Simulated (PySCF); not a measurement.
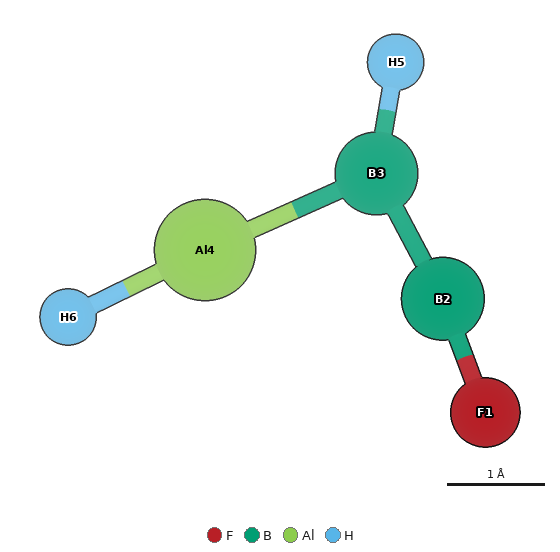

Figure 1. The input geometry (ball-and-stick view, seen at a tilt; atoms are numbered from 1 in the order of the input). Sticks mark near contacts.

**Single-point calculation of AlB2H2F**

- system: AlB2H2F
- method: RKS PBE-D4/def2-TZVPP, density fitting (PySCF 2.14.0)

The geometry is a minimum found at another level. The geometry comes from this level: PBE0-D4/def2-TZVP.

**Input file**
```python
import json, numpy as np
from pyscf import gto, scf, dft, mp, cc
EV, BOHR = 27.211386245988, 0.529177210903
mol = gto.M(atom="""
F -0.567314 -2.001688 1.161633
B 0.192216 -1.143468 0.569368
B 0.921117 -0.038247 -0.154043
Al -0.690322 1.024176 -0.452271
H 1.998412 0.304643 -0.516933
H -2.028713 1.845986 -0.670103
""", basis="def2-tzvpp", charge=0, spin=0, max_memory=4335, verbose=0)
def mean_field(mol, dm=None):
    mf = dft.RKS(mol, xc="pbe").density_fit()
    mf.conv_tol = 1e-9; mf.grids.level = 4
    mf.kernel(dm0=dm)
    if not mf.converged: mf = mf.newton().run(mf.mo_coeff, mf.mo_occ)
    assert mf.converged
    return mf
def d4(mol):
    from pyscf.dispersion.dftd4 import DFTD4Dispersion
    real = gto.M(atom=[(mol.atom_pure_symbol(i), mol.atom_coord(i)) for i in range(6)], unit='B', charge=mol.charge, spin=None, basis='def2-svp', verbose=0)
    r = DFTD4Dispersion(real, xc="pbe", atm=True).get_dispersion(grad=True); return r["energy"], r["gradient"]
def energy_and_gradient(mol, dm=None):
    mf = mean_field(mol, dm); e, g = d4(mol)
    return mf, (mf.e_tot + e) * EV, (mf.nuc_grad_method().kernel()[:6] + g) * EV / BOHR
out = {}
mf = mean_field(mol); e = d4(mol)[0]
out.update(energy=(mf.e_tot + e) * EV, converged=True, dispersion=e * EV)
out['s2'] = mf.spin_square()[0]; out['nelec'] = mol.nelec
print(f"Total energy {out['energy']:.6f} eV, <S^2> {out['s2']:.4f}")
json.dump(out, open("out.json", "w"), default=float)
```

Machine: 2 threads of AMD EPYC, 23 GiB of memory available, shared host.

Launched with:
```bash
OMP_NUM_THREADS=2 python run.py
```

**The program's output**
```
Total energy -10691.044180 eV, <S^2> 0.0000
```

**Summary**

```json
{"quantity": "outcome", "value": "converged"}
{"quantity": "total energy", "value": "−10691.0442 eV"}
{"quantity": "dispersion energy", "value": "−0.1086 eV"}
{"quantity": "wall time", "value": "8.9 s (CPU time 17 s)"}
{"quantity": "peak memory", "value": "0.57 GiB"}
```
